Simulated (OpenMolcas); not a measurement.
# SnN2H4 (Sn(NH2)2), run twice

Aim: the energy of SnN2H4 (Sn(NH2)2) at PBEsol/ANO-R1 (DKH4, RICD fitting, PCM cyclohexane).

The calculation is run with OpenMolcas 26.06.

3 further runs of the same task are left out: 3 set aside as unsound or not needed.

## (1) The system as given

SnN2H4: 7 atoms, total charge 0, spin state singlet. SMILES: `[NH2][Sn][NH2]`. Geometry: a GFN2-xTB relaxation, a rough one for these elements and not checked as a minimum. This is one conformer, not always the lowest.

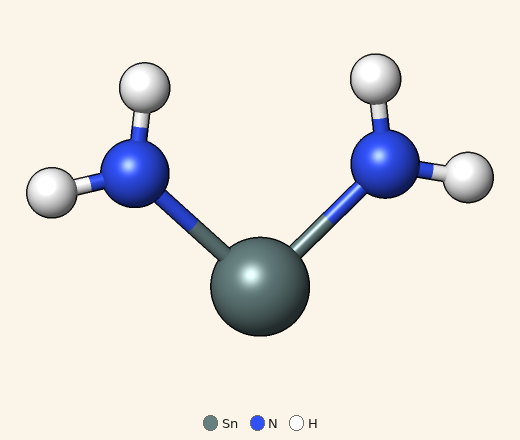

Viewed from a chosen angle; tin teal, nitrogen blue, hydrogen white.

## (2) First attempt

File geom.xyz:

```xyz
7

Sn     0.006530     0.647270    -1.264570
N      1.498510    -0.012540    -0.035880
H      2.488560     0.042320    -0.220400
H      1.377620    -0.461000     0.860060
N     -1.497420     0.042250    -0.022460
H     -2.486630     0.156170    -0.187430
H     -1.387170    -0.414470     0.870670
```

File test.inp:

```
* H4N2Sn Kohn-Sham DFT

&GATEWAY
  COORD=geom.xyz
  BASIS=ANO-R1
  GROUP=NoSym
  RICD
  RF-INPUT
  PCM-Model
  Solvent=cyclohexane
  End of RF-Input

&SEWARD
  RELATIVISTIC=R04O02
  EXPERT

&SCF
  CHARGE=1
  KSDFT=PBEsol
  PRORBITALS=1 1
```

Run with:

```
$ export MOLCAS_MEM=1860
$ pymolcas test.inp > test.log
```

Log:

```text
--- Start Module: gateway ---

                                              &GATEWAY

                       available to each process: 1.9 GB of memory, 1 thread

++    Symmetry information:
      ---------------------

                    Character Table for C1

                             E
                    a        1  x, y, xy, Rz, z, xz, Ry, yz, Rx, I
--

++    Basis set information:
      ----------------------

      Basis set label: SN.ANO-R...6S5P3D1F.

      Electronic valence basis set:
      ------------------
      Associated Effective Charge  50.000000 au
      Associated Actual Charge     50.000000 au
      Nuclear Model: Finite nucleus - Gaussian distribution
        Gaussian exponent, Xi/bohr**(-2):  1.90677E+08

      Shell  nPrim  nBasis  Cartesian Spherical Contaminant
         s      23       6        X
         p      18       5        X
         d      12       3                 X
         f       6       1                 X

      Basis set label: N.ANO-R...3S2P1D.

      Electronic valence basis set:
      ------------------
      Associated Effective Charge   7.000000 au
      Associated Actual Charge      7.000000 au
      Nuclear Model: Finite nucleus - Gaussian distribution
        Gaussian exponent, Xi/bohr**(-2):  6.28656E+08

[... 114 lines left out ...]
 ###    WARNING:  EXPERT option is ON!                                       ###
[... 25 lines left out ...]
            Nuclear Potential Energy            248.54571219 au

      Basis set specifications :
      Symmetry species         a
      Basis functions           91

--- Stop Module: seward /rc=_RC_ALL_IS_WELL_ ---
--- Module seward spent 7 seconds ---

--- Start Module: scf ---

                                                &SCF

                       available to each process: 1.9 GB of memory, 1 thread

++    Input section:
      --------------

      Header of the integral files:

      Cartesian coordinates in angstrom:
      -----------------------------------------------------
      No.  Label        X            Y            Z
      -----------------------------------------------------
       1   SN1        0.00653000   0.64727000  -1.26457000
       2   N2         1.49851000  -0.01254000  -0.03588000
       3   H3         2.48856000   0.04232000  -0.22040000
       4   H4         1.37762000  -0.46100000   0.86006000
       5   N5        -1.49742000   0.04225000  -0.02246000
       6   H6        -2.48663000   0.15617000  -0.18743000
       7   H7        -1.38717000  -0.41447000   0.87067000
      -----------------------------------------------------
      Nuclear repulsion energy =  248.54571219
--

++    Orbital specifications:
      -----------------------

      Symmetry species               1
                                     a
      Frozen orbitals                0
 WrInp: Error in definition of molecular charge!
 Current implementation only allows double occupations.
 Tot_Charge    :   1.0000000000000000
 Tot_El_Charge :  -67.000000000000000
 Tot_Nuc_Charge:   68.000000000000000

--- Stop Module: scf /rc=-6 ---

.########################.
.# Non-zero return code #.
.########################.

    Timing: Wall=12.34 User=11.52 System=0.81
```

Wall time 13 s (1 thread of Arm Neoverse V2, shared host); peak memory 0.28 GiB.

## (3) Reading the log

The program stopped with an error.

The telling line is `WrInp: Error in definition of molecular charge`. Cause: the electron count doesn't fit the spin or reference typed: an even count needs an odd multiplicity, an odd count an even one. To mend it: change of charge default in place of 1.

## (4) Try two

geom.xyz is that of step 2.

File test.input:

```
* H4N2Sn Kohn-Sham DFT
>>> EXPORT MOLCAS_PRINT=2

&GATEWAY
  Coord = geom.xyz
  Basis = ANO-R1
  Group = NoSym
  RICD
  RF-Input
  PCM-Model
  Solvent=cyclohexane
  End of RF-Input

&SEWARD
  Relativistic = R04O02
  Expert

&SCF
  KSDFT = PBEsol
  PrOrbitals = 1
```

Run with:

```
$ export MOLCAS_MEM=1860
$ pymolcas test.input > test.log
```

Log:

```text
--- Start Module: gateway ---
[...]
--- Stop Module: gateway /rc=_RC_ALL_IS_WELL_ ---
[...]
--- Start Module: seward ---
[...]
 ###    WARNING:  EXPERT option is ON!                                       ###
 ###############################################################################
               SEWARD will generate:
[...]
      Basis functions           91
--- Stop Module: seward /rc=_RC_ALL_IS_WELL_ ---
[...]
--- Start Module: scf ---
[...]
       Convergence after  13 Iterations
[...]
::    Total KS-DFT energy                           -6284.3871027345
[...]
      Total spin, S                                     0.0000000000
[...]
      Total electronic charge=   68.000000
      Total            charge=   -0.000000
[...]
      Dipole Moment (debye):
      Origin of the operator (angstrom)=    0.0052    0.5090   -0.9945
                   X= -7.4254E-03               Y= -6.1382E-01               Z=  1.2040E+00           Total=  1.3514E+00
      Quadrupole Moment (debye*angstrom):
[...]
--- Stop Module: scf /rc=_RC_ALL_IS_WELL_ ---
[...]
```

Wall time 29 s (1 thread of Arm Neoverse V2, shared host); peak memory 0.28 GiB.

## (5) What came out

At PBEsol/ANO-R1 (DKH4, RICD fitting, PCM cyclohexane):

| quantity | value |
| --- | --- |
| total energy | -6284.38710 Eh |
| dipole moment | 1.35 D |
| HOMO energy | -4.90 eV |
| LUMO energy | -1.58 eV |
| HOMO–LUMO gap | 3.32 eV |
